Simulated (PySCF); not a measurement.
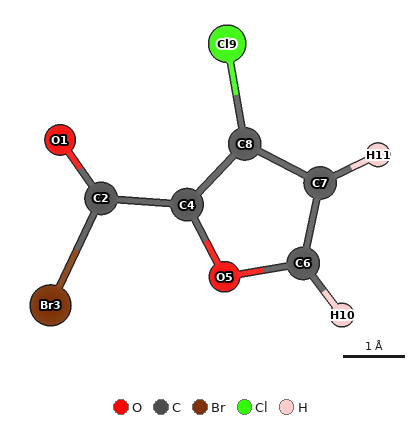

Figure 1. The input geometry (ball-and-stick view, seen on its broad side; atoms are numbered from 1 in the order of the input). Bond lengths as drawn: Br–C 1.97 Å, C–C 1.37 to 1.43 Å, C–Cl 1.69 Å, C–H 1.07 Å and C–O 1.19 to 1.35 Å.

## Run report: C₅H₂BrClO₂, spin–spin coupling calculation

- system: C₅H₂BrClO₂, SMILES O=C(Br)c1occc1Cl
- method: LC-wPBE/def2-SVP indirect spin-spin coupling, non-relativistic, gas phase (PySCF 2.14.0)

The geometry comes from this level: GFN2-xTB. It belongs to a series of runs on one base structure; here: LC-wPBE/def2-SVP; conv 1e-08. Figures and captions count atoms from 1; the log counts them from 0 in places.

**Output**
```
final grid: 114024 points
cycle   1  E = -3374.8213969939  dE =  1.338e+00  |g| = 1.053e+00  |ddm| = 4.277e+00
cycle   2  E = -3374.6331169688  dE =  1.883e-01  |g| = 1.551e+00  |ddm| = 2.606e+00
cycle   3  E = -3375.0798589576  dE = -4.467e-01  |g| = 1.458e-01  |ddm| = 1.564e+00
cycle   4  E = -3375.0841177518  dE = -4.259e-03  |g| = 7.592e-02  |ddm| = 2.514e-01
cycle   5  E = -3375.0854255966  dE = -1.308e-03  |g| = 2.319e-02  |ddm| = 9.571e-02
cycle   6  E = -3375.0855972388  dE = -1.716e-04  |g| = 9.525e-03  |ddm| = 3.978e-02
cycle   7  E = -3375.0856424520  dE = -4.521e-05  |g| = 3.322e-03  |ddm| = 2.110e-02
cycle   8  E = -3375.0856516111  dE = -9.159e-06  |g| = 1.199e-03  |ddm| = 1.169e-02
cycle   9  E = -3375.0856528876  dE = -1.277e-06  |g| = 5.472e-04  |ddm| = 4.281e-03
cycle  10  E = -3375.0856530415  dE = -1.539e-07  |g| = 1.503e-04  |ddm| = 1.557e-03
cycle  11  E = -3375.0856530548  dE = -1.336e-08  |g| = 7.352e-05  |ddm| = 3.691e-04
cycle  12  E = -3375.0856530572  dE = -2.355e-09  |g| = 2.766e-05  |ddm| = 1.770e-04
converged SCF energy = -3375.0856530572

Indirect spin-spin couplings (Hz)
  i      j    bonds     total        FC       PSO       DSO        SD
  0 O    9 H    5      0.979     1.011    -0.224     0.191         -
  0 O   10 H    5     -0.404    -0.444    -0.114     0.153         -
  1 C    9 H    4      2.219     2.221     0.259    -0.262         -
  1 C   10 H    4     -0.202    -0.185     0.238    -0.254         -
  3 C    9 H    3      4.309     4.540     0.313    -0.544         -
  3 C   10 H    3      6.599     6.764     0.252    -0.418         -
  4 O    9 H    2    -20.339   -21.489     1.040     0.110         -
  4 O   10 H    3     -3.326    -3.631     0.010     0.295         -
  5 C    9 H    1    272.864   272.510    -0.748     1.102         -
  5 C   10 H    2      2.871     4.170    -0.959    -0.341         -
  6 C    9 H    2      7.915     9.003    -0.656    -0.432         -
  6 C   10 H    1    240.308   239.536    -0.277     1.048         -
  7 C    9 H    3     10.257    10.478     0.248    -0.469         -
  7 C   10 H    2     -4.463    -3.720    -0.583    -0.160         -
  9 H   10 H    3      1.931     2.274     0.693    -1.037         -
```

This output came from the following input.

**The input**
```
{"job": {"kind": "j", "xc": "LC-wPBE", "basis": "def2-SVP", "scf": {"conv": 1e-08}}, "charge": 0, "multiplicity": 1}
O      2.732467     0.623047     0.667249
C      1.986648    -0.180504     0.211729
Br     2.684553    -1.904113    -0.428425
C      0.566704    -0.100635     0.037416
O     -0.137538    -1.116935    -0.505129
C     -1.413675    -0.755403    -0.536995
C     -1.592601     0.498127    -0.021519
C     -0.305593     0.936705     0.357344
Cl     0.106624     2.419311     1.057740
H     -2.114195    -1.459214    -0.944316
H     -2.507969     1.042286     0.078943
```

The first line tells a small driver script what to run in PySCF; the rest is the geometry in Å.

Launched with:
```bash
OMP_NUM_THREADS=1 python <driver script> task.json out
```

**Key numbers**

```json
{"quantity": "outcome", "value": "converged"}
{"quantity": "total energy", "value": "−3375.085653 hartree"}
{"quantity": "HOMO", "value": "−10.20 eV"}
{"quantity": "LUMO", "value": "−0.18 eV"}
{"quantity": "dipole moment", "value": "4.61 D"}
{"quantity": "hardware", "value": "1 CPU thread, shared host"}
{"quantity": "wall time", "value": "34 s"}
{"quantity": "peak memory", "value": "0.84 GiB"}
```

**Notes**

Settings chosen away from the usual ones: LC-wPBE/def2-SVP; conv 1e-08. Spin–orbit coupling is left out, which matters for the heavy atoms.

Hardware: one thread of Intel Xeon Platinum 8375C. The machine was shared with other jobs.
